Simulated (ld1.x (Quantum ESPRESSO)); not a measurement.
# Fe: generating and testing an ultrasoft potential

Aim: build the potential from the settings below, then test how well it stands in for the atom: other configurations, scattering, ghost states and the plane-wave cutoff that it needs.

Program: ld1.x (Quantum ESPRESSO) 7.5. Reference atom: PBEsol, scalar-relativistic, spherical and spin-unpolarised. All values are calculated.

### 1 The design

Typed settings, in words:

```
element                 : iron (Fe, Z = 26)
type                    : ultrasoft
frozen core             : [Ne]
valence charge          : 16
reference configuration : 3s2 3p6 3d6 4s2 4p0
partial waves           : 3s (bound): rcut 1.10, rcutus 1.20 bohr; 4s (bound): rcut 1.10, rcutus 1.20 bohr; 3p (bound): rcut 1.30, rcutus 1.45 bohr; 4p (bound, empty): rcut 1.30, rcutus 1.45 bohr; 3d (bound): rcut 1.40, rcutus 1.55 bohr; 3d channel at 3.2 Ry: rcut 1.40, rcutus 1.55 bohr
local potential         : all-electron potential smoothed inside 1.05 bohr (lloc = -2)
core correction         : Bessel-smoothed model core inside 0.85 bohr
augmentation charge     : PSQ, radius 1.15 bohr
```

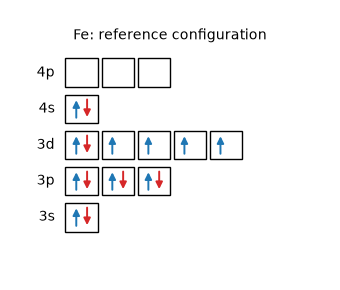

The outer shells as boxes. The arrows follow Hund's rule for the drawing; the calculation itself is spin-unpolarised.

The nodes and maxima of the atom's own shells, from an earlier all-electron run, set the scale for the radii.

All-electron outer shells of the reference configuration (PBEsol, scalar-relativistic, ld1.x):

```tsv
shell	level (eV)	outermost node (bohr)	outermost maximum (bohr)
2s	-818.84	0.08	0.22
2p	-697.99	–	0.18
3s	-93.77	0.33	0.70
3p	-59.92	0.30	0.72
3d	-7.53	–	0.71
4s	-5.31	1.00	2.41
4p	-1.30	1.10	3.29
```

### 2 The generation run

The input, Fe.in:

```
 &input
   title='Fe', zed=26., rel=1, dft='PBESOL', iswitch=3,
   config='[Ar] 3d6 4s2 4p0',
   nld=3, rlderiv=1.70, eminld=-9.0, emaxld=5.0, deld=0.04
 /
 &inputp
   pseudotype=3, tm=.true., lloc=-2, rcloc=1.05,
   nlcc=.true., new_core_ps=.true., rcore=0.85,
   which_augfun='PSQ', rmatch_augfun=1.15,
   file_pseudopw='Fe.UPF', file_wfcaegen='ae.wfc', file_wfcncgen='nc.wfc', file_beta='beta', file_chi='chi', file_wfcusgen='us.wfc'
 /
6
3S  1  0   2.00   0.00  1.10  1.20  0.0
4S  2  0   2.00   0.00  1.10  1.20  0.0
3P  2  1   6.00   0.00  1.30  1.45  0.0
4P  3  1   0.00   0.00  1.30  1.45  0.0
3D  3  2   6.00   0.00  1.40  1.55  0.0
3D  3  2   0.00   3.20  1.40  1.55  0.0
 &test
   configts(1)='3s2 3p6 3d6 4s2 4p0'
 /
```

Run with:

```sh
$ ld1.x < Fe.in > Fe.out
```

The output, Fe.out (without the banner and most projector matrices):

```text
     Program LD1 v.7.5
     --------------------------- All-electron run ----------------------------

     Fe
     scalar relativistic calculation

     atomic number is 26.00
     dft =PBESOL   lsd =0 sic =0 latt =0  beta=0.20 tr2=1.0E-14
     Exchange-correlation= PBESOL
                           (   1   4  10   8   0   0   0)
     mesh =1191 r(mesh) = 101.18024 a.u. xmin = -7.00 dx = 0.01250
     1 Ry =  13.60569312 eV, c = 137.03599908

     n l     nl                  e(Ry)          e(Ha)          e(eV)
     1 0     1S 1( 2.00)      -513.8799      -256.9400     -6991.6928
     2 0     2S 1( 2.00)       -60.1837       -30.0918      -818.8409
     2 1     2P 1( 6.00)       -51.3016       -25.6508      -697.9943
     3 0     3S 1( 2.00)        -6.8917        -3.4458       -93.7661
     3 1     3P 1( 6.00)        -4.4043        -2.2022       -59.9241
     3 2     3D 1( 6.00)        -0.5534        -0.2767        -7.5291
     4 0     4S 1( 2.00)        -0.3903        -0.1952        -5.3104
     4 1     4P 1( 0.00)        -0.0955        -0.0477        -1.2992

     final scf error:  3.1E-15 reached in  33 iterations

     Etot =   -2542.526533 Ry,   -1271.263267 Ha,  -34592.835771 eV

     Ekin =    2572.635545 Ry,    1286.317773 Ha,   35002.489744 eV
     Encl =   -6082.404145 Ry,   -3041.202072 Ha,  -82755.324243 eV
     Eh   =    1075.906622 Ry,     537.953311 Ha,   14638.455326 eV
     Exc  =    -108.664556 Ry,     -54.332278 Ha,   -1478.456598 eV

     normalization and overlap integrals

     s(1S/1S) =  1.000000  <r> =   0.0585  <r2> =    0.0046  r(max) =   0.0385
     s(2S/2S) =  1.000000  <r> =   0.2672  <r2> =    0.0843  r(max) =   0.2213
     s(2P/2P) =  1.000000  <r> =   0.2357  <r2> =    0.0683  r(max) =   0.1790
     s(3S/3S) =  1.000000  <r> =   0.8113  <r2> =    0.7603  r(max) =   0.6990
     s(3P/3P) =  1.000000  <r> =   0.8582  <r2> =    0.8698  r(max) =   0.7167
     s(3D/3D) =  1.000000  <r> =   1.1413  <r2> =    1.7660  r(max) =   0.7078
     s(4S/4S) =  1.000000  <r> =   2.9755  <r2> =   10.3099  r(max) =   2.4095
     s(4P/4P) =  1.000000  <r> =   4.4149  <r2> =   23.5862  r(max) =   3.2933

     ------------------------ End of All-electron run ------------------------

     --------------------- Generating US pseudopotential ---------------------

      Generating local potential from pseudized AE potential:
      Matching radius rcloc =   1.0500
      Enforcing V''(0)=0 (lloc=-2)

      Local pseudo, rcloc= 1.043 Estimated cut-off energy=    28.91 Ry

      Computing core charge for nlcc:

       r > 0.85 : true rho core
      Core charge pseudized with two Bessel functions
      Integrated core pseudo-charge :   0.28
      Wfc-us  3S rcutus= 1.212  Estimated cut-off energy=    35.94 Ry
      Wfc-us  4S rcutus= 1.212  Estimated cut-off energy=    70.77 Ry
      Wfc-us  3P rcutus= 1.443  Estimated cut-off energy=    40.57 Ry
      Wfc-us  4P rcutus= 1.443  Estimated cut-off energy=    76.06 Ry
      Wfc-us  3D rcutus= 1.556  Estimated cut-off energy=    47.97 Ry
      Wfc-us  3D rcutus= 1.556  Estimated cut-off energy=    40.61 Ry

     Q pseudized with Bessel functions
     Expected ecutrho=     384.3493 due to l1=  2   l2=  2

     ------------------- End of pseudopotential generation -------------------

     [... the all-electron block is printed once more ...]


     Computing logarithmic derivative in   1.70860
     Computing logarithmic derivative in   1.70860
     Computing the partial wave expansion
     R is outside the sphere for l=    0 j= 0.00
     R is outside the sphere for l=    0 j= 0.00
     R is outside the sphere for l=    1 j= 0.00
     R is outside the sphere for l=    1 j= 0.00
     R is outside the sphere for l=    2 j= 0.00
     R is outside the sphere for l=    2 j= 0.00

     ---------------------- Testing the pseudopotential ----------------------

     Fe
     scalar relativistic calculation

     atomic number is 26.00   valence charge is 16.00
     dft =PBESOL   lsd =0 sic =0 latt =0  beta=0.20 tr2=1.0E-14
     mesh =1191 r(mesh) = 101.18024 xmin = -7.00 dx = 0.01250

     n l     nl             e AE (Ry)        e PS (Ry)    De AE-PS (Ry)
     1 0     3S   1( 2.00)       -6.89168       -6.89162       -0.00007
     2 1     3P   1( 6.00)       -4.40434       -4.40428       -0.00006
     3 2     3D   1( 6.00)       -0.55338       -0.55334       -0.00004
     2 0     4S   1( 2.00)       -0.39031       -0.39029       -0.00002
     3 1     4P   1( 0.00)       -0.09549       -0.09549       -0.00001

     eps = 5.5E-15  iter = 11

     Etot =   -2542.526533 Ry,   -1271.263267 Ha,  -34592.835771 eV
     Etotps =  -248.117080 Ry,    -124.058540 Ha,   -3375.804845 eV

     Ekin =      62.307518 Ry,      31.153759 Ha,     847.736966 eV
     Encl =    -523.324550 Ry,    -261.662275 Ha,   -7120.193237 eV
     Ehrt =     211.023734 Ry,     105.511867 Ha,    2871.124171 eV
     Ecxc =     -26.134061 Ry,     -13.067031 Ha,    -355.572021 eV
     (Ecc =      -0.317688 Ry,      -0.158844 Ha,      -4.322361 eV)
     Epseu=      28.010280 Ry,      14.005140 Ha,     381.099276 eV

     ---------------------- End of pseudopotential test ----------------------
```

Wall time 6 s (1 thread of Intel Xeon Platinum 8375C at 2.90GHz, shared host). (Generation and the later configuration tests together.)

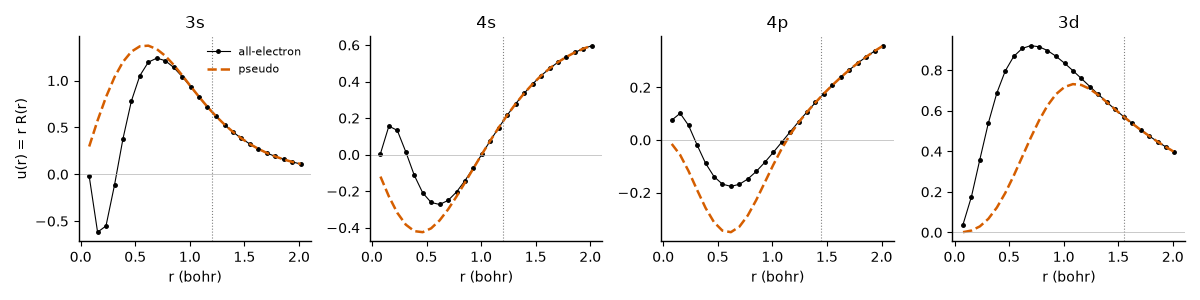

All-electron and pseudo partial waves (3s, 4s, 4p, 3d), with the matching radii dotted. The curves join 26 sampled radii, too few to resolve the innermost nodes.

(Continued in part 2 of 2.)
